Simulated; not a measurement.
# What other settings do to the phonons of PtSe2 (model cell, started as fluorite)

Which inputs matter for the phonons of PtSe2 (model cell, started as fluorite), and which break the run?

Program: an electronic-structure code. Level of theory: DFT PBEsol, scalar-relativistic, plane waves, PAW. Results are calculated unless marked as measured.

The structure was built from a prototype and need not be the compound's stable phase.

## Step 1: The starting structure

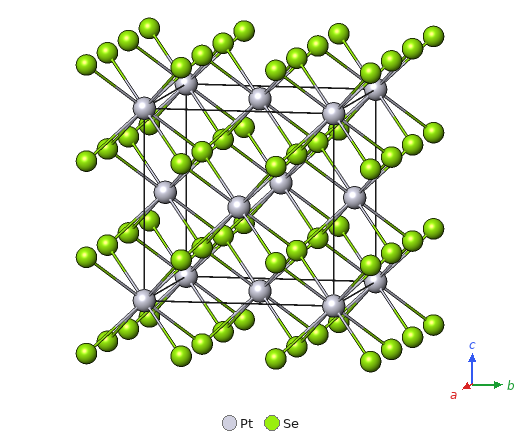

The cell as given, slightly off an axis (platinum light grey, selenium green). This picture shows the conventional cell, with its axes. Some periodic images of atoms are drawn too.

Structure file:

```cif
data_structure
_symmetry_space_group_name_H-M 'P 1'
_symmetry_Int_Tables_number 1
_cell_length_a 4.3829
_cell_length_b 4.3829
_cell_length_c 4.3829
_cell_angle_alpha 60.000
_cell_angle_beta 60.000
_cell_angle_gamma 60.000
_cell_volume 59.53
loop_
_atom_site_label
_atom_site_type_symbol
_atom_site_fract_x
_atom_site_fract_y
_atom_site_fract_z
_atom_site_occupancy
Pt1 Pt 0.00000 0.00000 0.00000 1
Se2 Se 0.25000 0.25000 0.25000 1
Se3 Se 0.75000 0.75000 0.75000 1
```

## Step 2: Linear response at the zone centre

The cell comes from relaxations at this level that are not shown. The zone centre comes first: it holds the modes that light can see, as far as symmetry allows. No field response is asked, since the mesh shows no gap.

input.yaml reads:

```yaml
crystal:
  lattice:
    - [0.0, 3.0991644051, 3.0991644051]
    - [3.0991644051, 0.0, 3.0991644051]
    - [3.0991644051, 3.0991644051, 0.0]
  atoms:
    - { symbol: Pt, position: [0.0, 0.0, 0.0] }
    - { symbol: Se, position: [0.25, 0.25, 0.25] }
    - { symbol: Se, position: [0.75, 0.75, 0.75] }
kpoints:
  mp_grid: { grid: [12, 12, 12] }
hamiltonian:
  xc: pbesol
scf:
  occupations: { method: methfessel_paxton, width: 0.2 }
output:
  eigenvalues: true
phonons:
  method: dfpt
```

The run is started by

```bash
$ dft run input.yaml --threads 4 --pin off --max-ram 7168MiB --backend cpu --events-out ev --progress --plain --runs-dir out
```

Numbers of over 12 decimals in the logs are rounded to 6 here.

Log:

```text
zone centre: on kpoints.mp_grid the ground state, and the responses unless they are solved on pairs of k-points, stand on 163 of the mesh's 1728 k-points, reduced under 8 symmetry operations, with k and −k counted as one. Each operation leaves every solved displacement unchanged or reverses it
Engine: dft, aarch64-unknown-linux-gnu
Pseudopotentials: kind: paw
Pseudopotential: Pt, paw, valence charge 18, recommended cutoff 420 eV (normal), Pt.paw
Pseudopotential: Se, paw, valence charge 16, recommended cutoff 420 eV (normal), Se.paw
Functional definition: PBEsol
  exchange = pbesol_x
  correlation = pbesol_c
Crystal: 3 atoms, lattice volume = 59.534 Å³
Basis set: ecut = 420 eV, 1211 PW (Γ), exchange–correlation on 60×60×60 points (8 copies of the dense FFT grid, shifted against one another)
Bands: 30, of which v1, the nominal top of the filled ones, is band 25 counted from 1 (24 counted from 0)
Symmetry: 48 space group operations
k-points: 163 of 1728 (irreducible under 8 space group operations, time reversal used)
Non-local potential: Pt, projectors of the file, l = 0: 3, l = 1: 2, l = 2: 2, l = 3: 1
Non-local potential: Se, projectors of the file, l = 0: 2, l = 1: 2, l = 2: 3, l = 3: 1
PAW form: soft (Blöchl's): semilocal exchange-correlation on the pseudo side does not see the compensation charge
PAW frozen core: Pt, regenerated for the run's functional, and the local potential with it (the file was generated under x = pbe(κ = 0.804, μ = 0.219515), c = pbe(β = 0.066725))
PAW frozen core: Se, regenerated for the run's functional, and the local potential with it (the file was generated under x = pbe(κ = 0.804, μ = 0.219515), c = pbe(β = 0.066725))
PAW one-centre angular grid: Pt, 590 points (default); XC on 64 Gauss nodes
PAW one-centre angular grid: Se, 590 points (default); XC on 64 Gauss nodes
Initial density: superposition of atomic densities (neutral atoms: chi_scale 0, normalization atom), corrected by the library's trained network
Initial wavefunctions: pseudopotential atomic-orbital guess
Functional: x = pbesol(κ = 0.804, μ = 0.123457), c = pbesol(β = 0.046)
SCF iter   1: F=—  HF=-23232.072242 eV  |F-HF|=—  |Δ(HF+E_count)|=         —  Δρ=7.35e-3  dr2=3.05e-2  ethr=1.77e-3  ⟨swp⟩=5.0  Hψ=18053  notcnv=0
preconditioner: auto → LDOS  [metal: Δε(μ)=0.008 eV  Ē_g=9.479 eV  σ=0.200 eV  W_gap=0.03  n_scr=14 (ndim 8)  ℏωp=22.6 eV  f_vac=0.066  D(μ)=4.13/eV (n_scr^D=58)  β→1.0]
SCF iter   2: F=—  HF=-23232.066021 eV  |F-HF|=—  |Δ(HF+E_count)|=   6.22e-3  S|Δr|=    0.00e0  Δρ=2.29e-3  dr2=3.97e-3  ethr=6.09e-5  ⟨swp⟩=2.6  Hψ=10347  notcnv=0  defer=6
SCF iter   3: F=—  HF=-23232.064911 eV  |F-HF|=—  |Δ(HF+E_count)|=   1.11e-3  S|Δr|=    0.00e0  Δρ=1.14e-3  dr2=1.16e-3  ethr=7.93e-6  ⟨swp⟩=2.0  Hψ=8826  notcnv=0  defer=6
SCF iter   4: F=—  HF=-23232.064592 eV  |F-HF|=—  |Δ(HF+E_count)|=   3.19e-4  S|Δr|=    0.00e0  Δρ=8.22e-4  dr2=5.09e-4  ethr=2.32e-6  ⟨swp⟩=2.0  Hψ=7046  notcnv=0  defer=6
SCF iter   5: F=—  HF=-23232.064506 eV  |F-HF|=—  |Δ(HF+E_count)|=   8.63e-5  S|Δr|=    0.00e0  Δρ=2.40e-4  dr2=5.10e-5  ethr=1.02e-6  ⟨swp⟩=2.1  Hψ=5808  notcnv=0  defer=6
SCF iter   6: F=—  HF=-23232.064497 eV  |F-HF|=—  |Δ(HF+E_count)|=   8.95e-6  S|Δr|=    0.00e0  Δρ=7.34e-5  dr2=4.85e-6  ethr=1.02e-7  ⟨swp⟩=1.3  Hψ=4966  notcnv=0  defer=6
SCF iter   7: F=—  HF=-23232.064497 eV  |F-HF|=—  |Δ(HF+E_count)|=   7.04e-7  S|Δr|=    0.00e0  Δρ=9.43e-6  dr2=7.36e-8  ethr=9.70e-9  ⟨swp⟩=2.2  Hψ=5796  notcnv=0  defer=6
SCF iter   8: F=—  HF=-23232.064497 eV  |F-HF|=—  |Δ(HF+E_count)|=   1.41e-8  S|Δr|=    0.00e0  Δρ=6.30e-7  dr2=1.65e-10  ethr=1.47e-10  ⟨swp⟩=2.0  Hψ=6293  notcnv=0  defer=6
SCF iter   9: F=-23232.064497 eV  HF=-23232.064497 eV  |F-HF|=3.64e-12  |Δ(HF+E_count)|=  1.20e-10  S|Δr|=    0.00e0  Δρ=6.43e-8  dr2=1.05e-12  ethr=1.00e-12  ⟨swp⟩=4.1  Hψ=25444  notcnv=0
SCF 1 converged in 9 iterations: F = -23232.064497 eV  dr2 = 1.05e-12
  greatest PAW one-centre occupation: 1.000 electrons in one spin orbital (limit 2), on the Se atom at site 2 (counted from 0), in its partial waves of l = 2
DFPT response loops at Γ: preconditioner auto → Kerker (q_TF=auto, 2.650 Å⁻¹) (partly filled bands, converged f_vac=0.059); β = 1.00, the filter's whole step (`scf.mixing.beta` (0.50) is not read by the response loops under this deck's `scf.mixing.preconditioner`; to damp them name `kerker` or `kerker_dos`, under which they read `scf.mixing.beta`, and type it under 1.00, their step now; both keys bind the ground state too); Broyden in place of MSR1
SCF converged after 9 iterations
Stability not checked: this state was not tested for a lower state beside it, because cold or Methfessel-Paxton smearing, or corrected tetrahedra, fill the levels in a way that the test cannot read (fill_not_monotonic; see scf.lower_state_search)
Free energy (F): -23232.064497 eV
Harris-Foulkes:  -23232.064497 eV  (|F-HF|=3.64e-12)
Internal energy: -23232.063633 eV  (E = F + TS)
E sigma→0 (E₀):  -23232.064281 eV
Entropy (-TS):   -0.000864 eV (-0.288 meV/atom)
Fermi energy:    14.190499 eV
--- Per-component energies (eV) ---
  E_band       = -938.015482
  E_kinetic    = 872.401798
  E_local      = -6394.565795  (includes V_loc(G=0)·N_el)
  E_nonlocal   = -978.062024
  E_hartree    = 2959.503881
  E_xc         = -466.262175
  E_vxc        = -497.560766  (∫ρ·V_xc dr)
  E_paw        = -13053.939391  (= ΣΔE_a)
  E_vpaw       = 140.764482  (= ΣTr[D̂ρ^β])
  E_aug_tail   = -0.000952  (compensation charges beyond the density's cutoff)
  E_ewald      = -6173.442858
  E_core_change = 2.303882  (= ΣΔE_core)
  E_smearing   = -0.000864  (= −TS)
  E_closure    = 0.000000  (closes the sum)
  Σ components = -23232.064497   (vs F -23232.064497, Δ=0.00e0)
--- Band table (eV; the first three rows and the last of 163) ---
  k-point 0: bands = [... 21 lower, 12.7761, 12.7761, 12.7761, 14.2499, 14.2499, 14.2499, 15.8637, 17.1904, ... 1 higher]
  k-point 1: bands = [... 21 lower, 12.1689, 12.6738, 12.6738, 14.0485, 14.2093, 14.2093, 16.2172, 17.4229, ... 1 higher]
  k-point 2: bands = [... 21 lower, 11.0403, 12.3445, 12.3445, 13.5245, 14.1812, 14.1812, 16.7210, 18.0306, ... 1 higher]
  k-point 162: bands = [... 21 lower, 10.3243, 11.0172, 12.5744, 12.5744, 14.2687, 16.0032, 16.9062, 18.9598, ... 1 higher]
--- Phonons (Γ-DFPT): 2 representative perturbations + reference, on 163 of 1728 k-points (Σ response iterations 6) ---
  k mesh reduced under 8 symmetry operations, with k and −k counted as one. Each operation leaves every solved displacement unchanged or reverses it
  ASR residual: 1.387e-4 → 0.000e0 eV/Å²; symmetrization residual: 7.853e-6 eV/Å²
  ASR residual per site (eV/Å²): 1.39e-4 1.25e-5 1.25e-5
  Γ frequencies (cm⁻¹): -80.14 -80.14 -80.14 0.00 0.00 0.00 28.47 28.47 28.47
  non-analytic LO–TO correction: not included (Born effective charges unavailable; polar crystals: no LO–TO splitting at Γ)
```

Wall time 26 s (4 threads of Arm Neoverse V1, shared host); peak memory 1.2 GiB.

This step gave:

```
volume per atom                                         : 19.84 Å³
gap on the k-mesh                                       : 0 eV
sum-rule residual before enforcement                    : 1.39e-4 eV/Å²
point group                                             : m-3m
highest optical mode at the zone centre (no LO-TO term) : 28.47 cm⁻¹
lowest optical zone-centre mode                         : -80.14 cm⁻¹
```

Patterns of degenerate modes are one choice out of their space. Modes at Γ, with each element's share of the kinetic energy (negative means imaginary):

```csv
mode,frequency (cm⁻¹),symmetry,Pt %,Se %
1,-80.1,T1u,45,55
2,-80.1,T1u,45,55
3,-80.1,T1u,45,55
4,0.0,acoustic,55,45
5,0.0,acoustic,55,45
6,0.0,acoustic,55,45
7,28.5,T2g,0,100
8,28.5,T2g,0,100
9,28.5,T2g,0,100
```

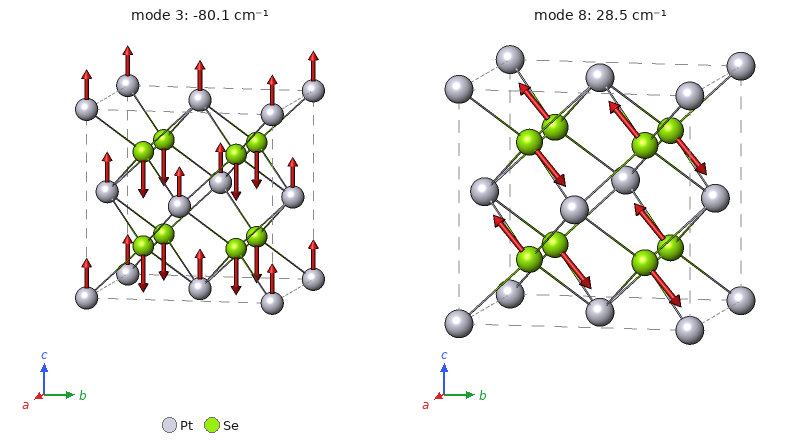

Displacement patterns of modes 3 and 8 at Γ; arrows are exaggerated. Some periodic images of atoms are drawn too.

Before it was imposed, the acoustic sum rule was missed by 1.4e-4 eV/Å². Small misses are needed for a sound result but don't prove that mesh and cutoff are converged. The lowest optical mode is imaginary, 80.1i cm⁻¹, so the energy falls along it.

## Step 3: Phonons on a q mesh

Stability and thermal properties need the whole zone. Linear response on a 4×4×4 q mesh gives force constants as far as a supercell of that size would.

Edit input.yaml of step 2 so:

```diff
@@ -19 +19,8 @@
   method: dfpt
+  qmesh: [4, 4, 4]
+  temperatures: { t_max: 1000, t_step: 50 }
+  qpath:
+    path:
+      - [[0.0, 0.0, 0.0], [0.5, 0.0, 0.5], [0.625, 0.25, 0.625]]
+      - [[0.375, 0.375, 0.75], [0.0, 0.0, 0.0], [0.5, 0.5, 0.5], [0.5, 0.25, 0.75], [0.5, 0.0, 0.5]]
+    npoints: 10
```

Log:

```text
Warning: phonons: the dynamical matrix that this run interpolates holds no multipole term above the dipole-dipole one, and a site of this crystal is no centre of inversion, so its interpolated transverse optical and acoustic branches and sound speeds can stay off near Gamma, and the density of states and the thermodynamics with them. What a run solves at a wave vector of phonons.qpoints, Gamma apart, where the deck admits one, is free of this, and under fd what a larger phonons.supercell samples
[...]
Crystal: 3 atoms, lattice volume = 59.534 Å³
Basis set: ecut = 420 eV, 1211 PW (Γ), exchange–correlation on 60×60×60 points (8 copies of the dense FFT grid, shifted against one another)
Bands: 30, of which v1, the nominal top of the filled ones, is band 25 counted from 1 (24 counted from 0)
Symmetry: 48 space group operations
k-points: 72 of 1728
[...]
SCF iter   1: F=—  HF=-23232.072215 eV  |F-HF|=—  |Δ(HF+E_count)|=         —  Δρ=7.35e-3  dr2=3.04e-2  ethr=1.77e-3  ⟨swp⟩=5.0  Hψ=7949  notcnv=0
[...]
SCF iter   9: F=-23232.064497 eV  HF=-23232.064497 eV  |F-HF|=1.46e-11  |Δ(HF+E_count)|=  1.24e-10  S|Δr|=    0.00e0  Δρ=6.45e-8  dr2=1.06e-12  ethr=1.00e-12  ⟨swp⟩=4.1  Hψ=11246  notcnv=0
SCF 1 converged in 9 iterations: F = -23232.064497 eV  dr2 = 1.06e-12
[...]
iter 1 solved again at ethr=3.87e-8 eV; its pass at ethr=3.10e-3 eV (dr2=1.93e-5 eV) is discarded
SCF iter   1: F=—  HF=-23232.064498 eV  |F-HF|=—  |Δ(HF+E_count)|=         —  Δρ=3.89e-7  dr2=1.25e-10  ethr=3.87e-8  ⟨swp⟩=3.9  Hψ=13494  notcnv=0
eigensolver tolerance schedule: the retry pair's looser diagonalisation over-reported the residual by 155075.99 of it (diagonalisation noise at an unbounded share of the residual, at the tolerance the schedule requests for it); recorded, not acted on — ethr = c·dr2/N_el stays at c = 1.0e-1
[...]
SCF iter   2: F=—  HF=-23232.064497 eV  |F-HF|=—  |Δ(HF+E_count)|=   8.99e-7  S|Δr|=    0.00e0  Δρ=4.04e-7  dr2=1.04e-10  ethr=1.00e-12  ⟨swp⟩=3.7  Hψ=5932  notcnv=0
[...]
SCF iter   4: F=-23232.064497 eV  HF=-23232.064497 eV  |F-HF|=7.28e-12  |Δ(HF+E_count)|=  7.28e-12  S|Δr|=    0.00e0  Δρ=1.08e-7  dr2=9.84e-12  ethr=1.00e-12  ⟨swp⟩=2.7  Hψ=4824  notcnv=0
SCF 2 converged in 4 iterations: F = -23232.064497 eV  dr2 = 9.84e-12
phonons: the bands overlap, so this run is a metal and interpolates without the dipole-dipole term. If the crystal is really an insulator or semiconductor, its LO-TO splitting is missing
NSCF: frozen V_eff on 72 k-points
WARN: eigensolver did not converge (k=29): 1 band(s) unlocked after 20 sweeps at ethr=1.31e-12 eV (storage-precision floor; scheduled 1.00e-12 eV) (lowest unlocked band 29, counted from 0; max residual 2.02e-6 eV among the unlocked bands, 2.02e-6 eV over every band; other slots of this pass that fall short are told together in one closing line; warning suppressed until the next SCF loop or pass starts)
WARN: eigensolver did not converge in 3 slots of this pass, the one above among them; of largest residual over every band (k=36): 1 band(s) unlocked (lowest unlocked band 29, counted from 0; max residual 1.63e-5 eV among the unlocked bands, 1.63e-5 eV over every band); of lowest unlocked band (k=29): band 29
[...]
DFPT response loops at q = (0, 0, 0) (fractional): preconditioner auto → Kerker (q_TF=auto, 2.650 Å⁻¹) (partly filled bands, converged f_vac=0.059); β = 1.00, the filter's whole step (`scf.mixing.beta` (0.50) is not read by the response loops under this deck's `scf.mixing.preconditioner`; to damp them name `kerker` or `kerker_dos`, under which they read `scf.mixing.beta`, and type it under 1.00, their step now; both keys bind the ground state too); Broyden in place of MSR1
[...]
phonons.qmesh, q = [0.0000, 0.2500, -0.5000]: its response loops start from zero, take more passes and end by a threshold: the memory limit or budget leaves too little room for the subspace of the ground state's own states beside the solves, or none could be made (phonons.method)
[...]
SCF converged after 9 iterations
[...]
Free energy (F): -23232.064497 eV
[...]
Internal energy: -23232.063633 eV  (E = F + TS)
E sigma→0 (E₀):  -23232.064281 eV
Entropy (-TS):   -0.000864 eV (-0.288 meV/atom)
Fermi energy:    14.190499 eV
[...]
--- Band table (eV; the first three rows and the last of 72) ---
  k-point 0: bands = [... 21 lower, 12.7761, 12.7761, 12.7761, 14.2499, 14.2499, 14.2499, 15.8637, 17.1904, ... 1 higher]
  k-point 1: bands = [... 21 lower, 12.1689, 12.6738, 12.6738, 14.0485, 14.2093, 14.2093, 16.2172, 17.4229, ... 1 higher]
  k-point 2: bands = [... 21 lower, 11.0403, 12.3445, 12.3445, 13.5245, 14.1812, 14.1812, 16.7210, 18.0306, ... 1 higher]
  k-point 71: bands = [... 21 lower, 10.3243, 11.0172, 12.5744, 12.5744, 14.2687, 16.0032, 16.9062, 18.9598, ... 1 higher]
--- Phonons (Γ-DFPT): 2 representative perturbations + reference (Σ response iterations 6) ---
  ASR residual: 1.391e-4 → 0.000e0 eV/Å²; symmetrization residual: 8.607e-6 eV/Å²
  ASR residual per site (eV/Å²): 1.39e-4 1.31e-5 1.31e-5
  Γ frequencies (cm⁻¹): -80.14 -80.14 -80.14 0.00 0.00 0.00 28.47 28.47 28.47
--- Phonons (arbitrary-q DFPT): 8 irreducible q on the 4×4×4 mesh ---
  q = [0.0000, 0.0000, 0.0000] (star 1, of the zone-centre solve; hermiticity 8.35e-6, symmetrization 9.08e-12): -80.14 -80.14 -80.14 -0.00 -0.00 -0.00 28.47 28.47 28.47
  q = [0.0000, 0.0000, 0.2500] (star 8, 2 solved perturbations on 936 of 1728 k-point pairs; hermiticity 4.68e-6, symmetrization 7.15e-12): -82.52 -82.52 -39.74 -36.58 -36.58 56.03 56.03 86.48 122.00
[...]
q = [0.0000, 0.2500, 0.2500] (star 6, 4 solved perturbations in 1608 linear systems a pass and spin channel, the states on 510 of 1728 k-point pairs; hermiticity 3.96e-6, symmetrization 4.22e-12): -85.58 -85.58 -36.34 -36.34 -24.17 81.66 102.97 102.97 113.05
[...]
sum rule: each row above includes the acoustic sum rule's correction from the zone centre's row sums; it moved no ω² by more than (0.44 cm⁻¹)²
  mesh force constants: q→R imaginary residual 1.69e-17; ASR residual 1.391e-4 → 0.000e0 eV/Å²; symmetrization residual 1.554e-15 eV/Å²
  interpolated dispersion: 62 rows × 9 modes
  density of states and harmonic sums: on the 20×20×20 q-mesh, interpolated from the force constants of a 4×4×4 supercell (no non-analytic term)
  largest difference from the sums on the solved wave vectors: F 5.41e-3 eV, S 1.24e-5 and C_V 4.24e-6 eV/K
  zero-point energy: 0.028493 eV/cell   skipped modes (ω ≤ 0): 910, of them read as no rigid motion or as one in doubt: 907 (3.462e0 modes/cell left out, lowest -90.92 cm⁻¹)   left out of the sums: 3.85e-1 of the cell's modes: C_V's classical limit lies that fraction below 3 k_B per atom; for a crystal, a wire or a layer, F and S can be off by more, and a phonons.interpolated_qmesh denser along its periods is the remedy for the sampling
```

Elapsed: 26 min, on 4 threads; peak memory 5 GiB.

Numbers from this step:

```yaml
lowest_frequency_on_the_path: -90.82 cm⁻¹
highest_frequency_on_the_path_or_at_a_solved_wavevector: 171.4 cm⁻¹
lowest_mode_on_the_q_mesh_acoustic_modes_at_gamma_apart: -90.04 cm⁻¹
```

Frequencies (cm⁻¹) solved at each irreducible wavevector; negative means imaginary. Frequencies by wavevector, by row:

```csv
q in reciprocal lattice units,star,mode 1,mode 2,mode 3,mode 4,mode 5,mode 6,mode 7,mode 8,mode 9
0 0 0,1,-80.1,-80.1,-80.1,0,0,0,28.5,28.5,28.5
0 0 0.25,8,-82.5,-82.5,-39.7,-36.6,-36.6,56,56,86.5,122
0 0 -0.5,4,-82.6,-82.6,-3,-3,44.9,62,62,133.3,144
0 0.25 0.25,6,-85.6,-85.6,-36.3,-36.3,-24.2,81.7,103,103,113
0 0.25 -0.5,24,-79.5,-79,-33.2,18.4,52.4,72,102.1,108.8,160.8
0 0.25 -0.25,12,-90,-66.9,-43.9,26.4,42.2,64.8,83.1,108,153.6
0 -0.5 -0.5,3,-81.4,-81.4,17.4,17.4,23.8,84.5,121.6,121.6,171.4
0.25 -0.5 -0.25,6,-86.2,-1.8,-1.8,1.2,59.4,59.9,59.9,114.2,169.7
```

Symmetry leaves 8 wavevectors to solve. The lowest mode among them, the acoustic zeros apart, lies at q = (0, 0.25, -0.25) and is imaginary, 90.0i cm⁻¹, so the energy falls along it.

## Step 4: Test: the unrelaxed cell

The change under test: the unrelaxed cell. Away from rest the second derivatives are not those of a minimum. Against the base run the input also has a 2×2×2 q mesh and a cap on SCF iterations.

Edit input.yaml of step 3 so:

```diff
@@ -2,5 +2,5 @@
   lattice:
-    - [0.0, 3.0991644051, 3.0991644051]
-    - [3.0991644051, 0.0, 3.0991644051]
-    - [3.0991644051, 3.0991644051, 0.0]
+    - [0.0, 3.09823, 3.09823]
+    - [3.09823, 0.0, 3.09823]
+    - [3.09823, 3.09823, 0.0]
   atoms:
@@ -15,2 +15,3 @@
   occupations: { method: methfessel_paxton, width: 0.2 }
+  max_iter: 80
 output:
@@ -19,3 +20,3 @@
   method: dfpt
-  qmesh: [4, 4, 4]
+  qmesh: [2, 2, 2]
   temperatures: { t_max: 1000, t_step: 50 }
```

Log:

```text
[...]
Crystal: 3 atoms, lattice volume = 59.480 Å³
Basis set: ecut = 420 eV, 1211 PW (Γ), exchange–correlation on 60×60×60 points (8 copies of the dense FFT grid, shifted against one another)
Bands: 30, of which v1, the nominal top of the filled ones, is band 25 counted from 1 (24 counted from 0)
Symmetry: 48 space group operations
k-points: 72 of 1728
[...]
SCF iter   1: F=—  HF=-23232.072181 eV  |F-HF|=—  |Δ(HF+E_count)|=         —  Δρ=7.35e-3  dr2=3.04e-2  ethr=1.77e-3  ⟨swp⟩=5.0  Hψ=7972  notcnv=0
[...]
SCF iter   9: F=-23232.064475 eV  HF=-23232.064475 eV  |F-HF|=0.00e0  |Δ(HF+E_count)|=  1.24e-10  S|Δr|=    0.00e0  Δρ=6.42e-8  dr2=1.03e-12  ethr=1.00e-12  ⟨swp⟩=4.1  Hψ=11294  notcnv=0
SCF 1 converged in 9 iterations: F = -23232.064475 eV  dr2 = 1.03e-12
[...]
SCF iter   4: F=-23232.064475 eV  HF=-23232.064475 eV  |F-HF|=0.00e0  |Δ(HF+E_count)|=  7.28e-12  S|Δr|=    0.00e0  Δρ=1.07e-7  dr2=9.75e-12  ethr=1.00e-12  ⟨swp⟩=2.7  Hψ=4835  notcnv=0
SCF 2 converged in 4 iterations: F = -23232.064475 eV  dr2 = 9.75e-12
[...]
SCF converged after 9 iterations
[...]
Free energy (F): -23232.064475 eV
[...]
Internal energy: -23232.063634 eV  (E = F + TS)
E sigma→0 (E₀):  -23232.064265 eV
Entropy (-TS):   -0.000841 eV (-0.280 meV/atom)
Fermi energy:    14.210099 eV
[...]
--- Band table (eV; the first three rows and the last of 72) ---
  k-point 0: bands = [... 21 lower, 12.7940, 12.7940, 12.7940, 14.2697, 14.2697, 14.2697, 15.8888, 17.2062, ... 1 higher]
  k-point 1: bands = [... 21 lower, 12.1866, 12.6916, 12.6916, 14.0677, 14.2289, 14.2289, 16.2411, 17.4391, ... 1 higher]
  k-point 2: bands = [... 21 lower, 11.0571, 12.3619, 12.3619, 13.5429, 14.2007, 14.2007, 16.7428, 18.0476, ... 1 higher]
  k-point 71: bands = [... 21 lower, 10.3384, 11.0324, 12.5930, 12.5930, 14.2886, 16.0257, 16.9264, 18.9765, ... 1 higher]
[...]
ASR residual: 1.363e-4 → 0.000e0 eV/Å²; symmetrization residual: 7.797e-6 eV/Å²
  ASR residual per site (eV/Å²): 1.36e-4 1.19e-5 1.19e-5
  Γ frequencies (cm⁻¹): -79.91 -79.91 -79.91 0.00 0.00 0.00 29.20 29.20 29.20
--- Phonons (arbitrary-q DFPT): 3 irreducible q on the 2×2×2 mesh ---
[...]
interpolated dispersion: 62 rows × 9 modes
[...]
```

Elapsed: 2.1 min, on 4 threads; peak memory 2.3 GiB.

The run finished. A setting was moved off its sound value on purpose, so it serves as a test and not as the result.

The fault put into the input: phonons at the unrelaxed input cell.

(Part 1 of 2 ends here.)

[Logs are printed without paths, hosts, clocks, repeated set-up lines and the standing remarks that a program may print on its own settings, such as how far it seeks lower states.]

[Hosts, paths, dates, database ids (printed as entryN), source tags and the programs' standing remarks are cut or masked in the printed files.]
